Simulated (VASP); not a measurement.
## Geometry relaxation of AlGa$_{3}$O$_{6}$ (part 1 of 2)

The run: geometry relaxation of AlGa$_{3}$O$_{6}$ (10 atoms in the cell). Method and program: Kohn-Sham DFT of a periodic cell, PBEsol, VASP PAW PBE potentials, recommended (VASP 6.6.1).

The run did not end well.

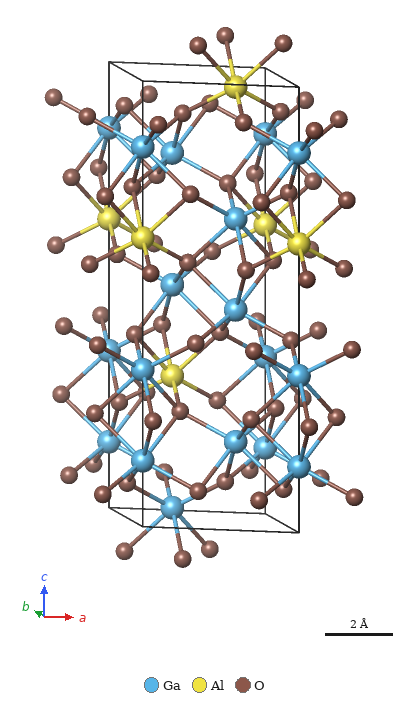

*The starting structure (ball-and-stick view of the cell 3 times as large as that of the calculation, set on its symmetry axes, seen slightly off an axis; bonded neighbours outside the cell are drawn too).*

Near neighbours in the crystal (not all of them lie inside the picture): Ga has 6 O at 1.92 to 2.04 Å; Al has 6 O at 1.92 to 2.04 Å; O has 1 Al at 1.92 to 2.04 Å and 3 Ga at 1.92 to 2.04 Å.

### INCAR
```
PREC = Accurate
ENCUT = 200
EDIFF = 1E-6
ISMEAR = 0
SIGMA = 0.02
LREAL = F
LASPH = T
NELM = 100
ALGO = Normal
ISIF = 3
LWAVE = F
LCHARG = F
GGA = PS
IBRION = 2
NSW = 40
EDIFFG = -0.01
KPAR = 4
```

### KPOINTS
```
Automatic mesh
0
Gamma
  6 6 6
```

### POSCAR
```
AlGa3O6
1.0
   -2.4658782700      4.2710264500      0.0000000000
   -4.9317565400      0.0000000000      0.0000000000
   -2.4658782700      1.4236754800      4.4873951700
Ga Al O
3 1 6
Direct
    0.3520960000      0.3520960000      0.9437120000
    0.1479040000      0.1479040000      0.5562880000
    0.8520960000      0.8520960000      0.4437120000
    0.6479040000      0.6479040000      0.0562880000
    0.2500000000      0.5561455000      0.2500000000
    0.4438545000      0.0561455000      0.7500000000
    0.5561455000      0.9438545000      0.2500000000
    0.9438545000      0.2500000000      0.2500000000
    0.0561455000      0.7500000000      0.7500000000
    0.7500000000      0.4438545000      0.7500000000
```

Hardware: 4 threads of Intel Xeon (Sapphire Rapids), 176 GiB of memory available, shared host.

Command:
```bash
cat potpaw_PBE.64/Ga_d/POTCAR potpaw_PBE.64/Al/POTCAR potpaw_PBE.64/O/POTCAR > POTCAR
mpirun -np 4 vasp_std > vasp.out
```

### OSZICAR
```
N       E                     dE             d eps       ncg     rms          rms(c)
DAV:   1     0.577281878124E+03    0.57728E+03   -0.21236E+04  4180   0.141E+03
DAV:   2     0.191794997187E+01   -0.57536E+03   -0.55235E+03  4212   0.411E+02
DAV:   3    -0.687697352730E+02   -0.70688E+02   -0.69415E+02  4222   0.131E+02
DAV:   4    -0.717592180861E+02   -0.29895E+01   -0.29719E+01  5056   0.285E+01
DAV:   5    -0.718091463122E+02   -0.49928E-01   -0.49887E-01  4208   0.334E+00    0.186E+01
DAV:   6    -0.693106329616E+02    0.24985E+01   -0.13447E+00  5414   0.259E+01    0.109E+01
DAV:   7    -0.685438576399E+02    0.76678E+00   -0.14689E+00  6580   0.174E+01    0.893E-01
DAV:   8    -0.685391133979E+02    0.47442E-02   -0.49747E-01  4768   0.866E+00    0.310E-01
DAV:   9    -0.685400993178E+02   -0.98592E-03   -0.35802E-02  4376   0.200E+00    0.196E-01
DAV:  10    -0.685405515071E+02   -0.45219E-03   -0.82741E-03  4694   0.931E-01    0.106E-01
DAV:  11    -0.685403607825E+02    0.19072E-03   -0.11888E-03  4836   0.515E-01    0.506E-02
DAV:  12    -0.685403812437E+02   -0.20461E-04   -0.51246E-04  4176   0.176E-01    0.324E-02
DAV:  13    -0.685403696352E+02    0.11609E-04   -0.80646E-05  4660   0.776E-02    0.739E-03
DAV:  14    -0.685403690832E+02    0.55204E-06   -0.11656E-05  4370   0.381E-02    0.258E-03
DAV:  15    -0.685403694462E+02   -0.36307E-06   -0.14152E-06  2696   0.130E-02
   1 F= -.68540369E+02 E0= -.68540369E+02  d E =-.685404E+02
```

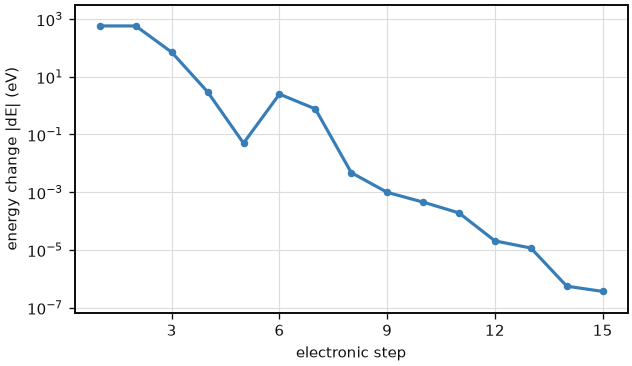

*Convergence of the self-consistent field: energy change |dE| against the electronic step.*

It takes 15 electronic steps. The density is held fixed in the first few steps, and dE rises again when its update begins.

### Parts of OUTCAR
```
PREC = Accurate
   ENCUT = 200
   EDIFF = 1E-6
   ISMEAR = 0
   LREAL = F
   LASPH = T
   NELM = 100
   ISIF = 3
   GGA = PS
   IBRION = 2
   NSW = 40
   EDIFFG = -0.01

 ion  position               nearest neighbor table
   1  0.352  0.352  0.944-   9 1.92   6 1.92  10 1.92   7 2.04   5 2.04   8 2.04   2 2.75   4 2.89
                             4 2.89   4 2.89
   2  0.148  0.148  0.556-   6 1.92   9 1.92  10 1.92   8 2.04   5 2.04   7 2.04   1 2.75   3 2.89
                             3 2.89   3 2.89
   3  0.852  0.852  0.444-   7 1.92   8 1.92   5 1.92   9 2.04  10 2.04   6 2.04   4 2.75   2 2.89
                             2 2.89   2 2.89
   4  0.648  0.648  0.056-   8 1.92   7 1.92   5 1.92   6 2.04  10 2.04   9 2.04   3 2.75   1 2.89
                             1 2.89   1 2.89
   5  0.250  0.556  0.250-   4 1.92   3 1.92   1 2.04   2 2.04
   6  0.444  0.056  0.750-   2 1.92   1 1.92   4 2.04   3 2.04
   7  0.556  0.944  0.250-   3 1.92   4 1.92   1 2.04   2 2.04
   8  0.944  0.250  0.250-   4 1.92   3 1.92   2 2.04   1 2.04
   9  0.056  0.750  0.750-   1 1.92   2 1.92   3 2.04   4 2.04
  10  0.750  0.444  0.750-   1 1.92   2 1.92   4 2.04   3 2.04

  LATTYP: Found a trigonal (rhomboedric) cell.
 ALAT       =     5.3145200120
 COS(alpha) =     0.5694286095

  Lattice vectors:

 A1 = (   0.0000000000,  -2.8473509700,   4.4873951700)
 A2 = (   2.4658782700,   1.4236754800,   4.4873951700)
 A3 = (  -2.4658782700,   1.4236754800,   4.4873951700)

Analysis of symmetry for initial positions (statically):
=====================================================================
 Subroutine PRICEL returns:
 Original cell was already a primitive cell.

 Routine SETGRP: Setting up the symmetry group for a
 trigonal (rhombohedral) supercell.

 Subroutine GETGRP returns: Found  3 space group operations
 (whereof  3 operations were pure point group operations)
 out of a pool of 12 trial point group operations.

The static configuration has the point symmetry C_3 .

Analysis of symmetry for dynamics (positions and initial velocities):
=====================================================================
 Subroutine PRICEL returns:
 Original cell was already a primitive cell.

 Routine SETGRP: Setting up the symmetry group for a
 trigonal (rhombohedral) supercell.

 Subroutine GETGRP returns: Found  3 space group operations
 (whereof  3 operations were pure point group operations)
 out of a pool of 12 trial point group operations.

The dynamic configuration has the point symmetry C_3 .

 Subroutine INISYM returns: Found  3 space group operations
 (whereof  3 operations are pure point group operations),
 and found     1 'primitive' translations

----------------------------------------------------------------------------------------

                                     Primitive cell

  volume of cell :      94.5210

  direct lattice vectors                    reciprocal lattice vectors
    -2.465878270  4.271026450  0.000000000     0.000000000  0.234135754 -0.074282144
    -4.931756540  0.000000000  0.000000000    -0.202767511 -0.117067877 -0.074282144
    -2.465878270  1.423675480  4.487395170     0.000000000  0.000000000  0.222846431

  length of vectors
     4.931756541  4.931756540  5.314520009     0.245636700  0.245636700  0.222846431

  position of ions in fractional coordinates (direct lattice)
     0.352096000  0.352096000  0.943712000
     0.147904000  0.147904000  0.556288000
     0.852096000  0.852096000  0.443712000
     0.647904000  0.647904000  0.056288000
     0.250000000  0.556145500  0.250000000
     0.443854500  0.056145500  0.750000000
     0.556145500  0.943854500  0.250000000
     0.943854500  0.250000000  0.250000000
     0.056145500  0.750000000  0.750000000
     0.750000000  0.443854500  0.750000000

  ion indices of the primitive-cell ions
   primitive index   ion index
                 1           1
                 2           2
                 3           3
                 4           4
                 5           5
                 6           6
                 7           7
                 8           8
                 9           9
                10          10

----------------------------------------------------------------------------------------

 KPOINTS: Automatic mesh

Automatic generation of k-mesh.
 Grid dimensions read from file:
 generate k-points for:    6    6    6

 Generating k-lattice:

  Cartesian coordinates                     Fractional coordinates (reciprocal lattice)
     0.000000000  0.039022626 -0.012380357     0.166666667  0.000000000  0.000000000
    -0.033794585 -0.019511313 -0.012380357     0.000000000  0.166666667  0.000000000
     0.000000000  0.000000000  0.037141072     0.000000000  0.000000000  0.166666667

  Length of vectors
     0.040939450  0.040939450  0.037141072

  Shift w.r.t. Gamma in fractional coordinates (k-lattice)
     0.000000000  0.000000000  0.000000000

 Subroutine IBZKPT returns following result:
 ===========================================

 Found     40 irreducible k-points:

 Following reciprocal coordinates:
            Coordinates               Weight
  0.000000  0.000000  0.000000      1.000000
  0.166667  0.000000 -0.000000      6.000000
  0.333333  0.000000 -0.000000      6.000000
  0.500000  0.000000  0.000000      3.000000
  0.166667  0.166667 -0.000000      6.000000
  0.333333  0.166667 -0.000000      6.000000
 -0.166667  0.166667  0.166667      6.000000
  0.500000  0.166667 -0.000000      6.000000
 -0.333333  0.166667  0.166667      6.000000
 -0.333333  0.166667 -0.000000      6.000000
  0.500000  0.166667  0.166667      6.000000
 -0.166667  0.166667  0.000000      6.000000
  0.333333  0.333333  0.000000      6.000000
  0.500000  0.333333  0.000000      6.000000
 -0.166667  0.333333  0.333333      6.000000
 -0.333333  0.333333  0.000000      6.000000
  0.500000  0.500000  0.000000      3.000000
  0.000000  0.000000  0.166667      2.000000
  0.333333  0.000000  0.166667      6.000000
  0.500000  0.000000  0.166667      6.000000
 -0.333333  0.000000  0.166667      6.000000
 -0.166667  0.000000  0.166667      6.000000
  0.500000  0.333333  0.166667      6.000000
 -0.166667  0.333333  0.166667      6.000000
 [... further k-points ...]
   k-points           NKPTS =     40   k-points in BZ     NKDIM =     40   number of bands    NBANDS=     46
   number of dos      NEDOS =    301   number of ions     NIONS =     10
   total plane-waves  NPLWV =  16128
   dimension x,y,z NGX =    24 NGY =   24 NGZ =   28
   dimension x,y,z NGXF=    48 NGYF=   48 NGZF=   56
   ions per type =               3   1   6
   NGX,Y,Z   is equivalent  to a cutoff of   8.09,  8.09,  8.76 a.u.
   NGXF,Y,Z  is equivalent  to a cutoff of  16.18, 16.18, 17.52 a.u.
 SYSTEM =  unknown system
   PREC   = accura    normal or accurate (medium, high low for compatibility)
   ISTART =      0    job   : 0-new  1-cont  2-samecut
   ICHARG =      2    charge: 1-file 2-atom 10-const
   ISPIN  =      1    spin polarized calculation?
   LNONCOLLINEAR =      F non collinear calculations
   LSORBIT =      F    spin-orbit coupling
   LASPH  =      T    aspherical Exc in radial PAW
   ENCUT  =  200.0 eV  14.70 Ry    3.83 a.u.   5.69  5.69  6.13*2*pi/ulx,y,z
   NELM   =    100;   NELMIN=  2; NELMDL= -5     # of ELM steps
   EDIFF  = 0.1E-05   stopping-criterion for ELM
   LREAL  =      F    real-space projection
   EDIFFG = -.1E-01   stopping-criterion for IOM
   NSW    =     40    number of steps for IOM
   IBRION =      2    ionic relax: 0-MD 1-quasi-New 2-CG
   NFREE  =      1    steps in history (QN), initial steepest desc. (CG)
   ISIF   =      3    stress and relaxation
   ISYM   =      2    0-nonsym 1-usesym 2-fastsym
   POTIM  = 0.5000    time-step for ionic-motion
   TEBEG  =    0.0;   TEEND  =   0.0 temperature during run
   PSTRESS=    0.0 pullay stress
   NELECT =      78.0000    total number of electrons
   NUPDOWN=      -1.0000    fix difference up-down
   EMIN   =  10.00;   EMAX   =-10.00  energy-range for DOS
   EFERMI =   0.00;   METHOD = LEGACY
   ISMEAR =     0;   SIGMA  =   0.02  broadening in eV -4-tet -1-fermi 0-gaus
   EFERMI_NEDOS =   21; number of points for ismear=-14 and -15
   IALGO  =     38    algorithm
   IMIX   =      4    mixing-type and parameters
     AMIX     =   0.40;   BMIX     =  1.00
     AMIX_MAG =   1.60;   BMIX_MAG =  1.00
  volume/ion in A,a.u.               =       9.45        63.79
  Fermi-wavevector in a.u.,A,eV,Ry     =   1.535549  2.901767 32.081316  2.357910
  Thomas-Fermi vector in A             =   2.642322
   LORBIT       =      0    0 simple, 1 ext, 2 COOP (PROOUT), +10 PAW based schemes
   GGA     = PS    functional components
   LHFCALC =     F    Hartree Fock is set to
   AEXX    =    0.0000 exact exchange contribution
   IVDW    =     0    specifies the selected vdW correction
   LEPSILON=     F    determine dielectric tensor
   LRPA    =     F    only Hartree local field effects (RPA)
 conjugate gradient relaxation of ions
 non-spin polarized calculation
 Gauss-broadening in eV      SIGMA  =   0.02
  energy-cutoff  :      200.00
  volume of cell :       94.52
 maximum number of plane-waves:       625
   NGX = 11   NGY = 11   NGZ = 13

 number of electron      78.0000120 magnetization

 Free energy of the ion-electron system (eV)
  ---------------------------------------------------
  ext. energy  EPLUGINS =         0.00000000
  ---------------------------------------------------
  free energy    TOTEN  =       -68.54036945 eV

  energy without entropy =      -68.54036945  energy(sigma->0) =      -68.54036945

 E-fermi :   5.0222     XC(G=0): -12.2992     alpha+bet :-14.3116
```

The PBEsol cell relaxation behind this (10 atoms in its input) lasted 24 s of wall time on 4 MPI ranks of Intel Xeon Platinum 8488C (Sapphire Rapids). The machine was shared with other jobs, which can slow a run.
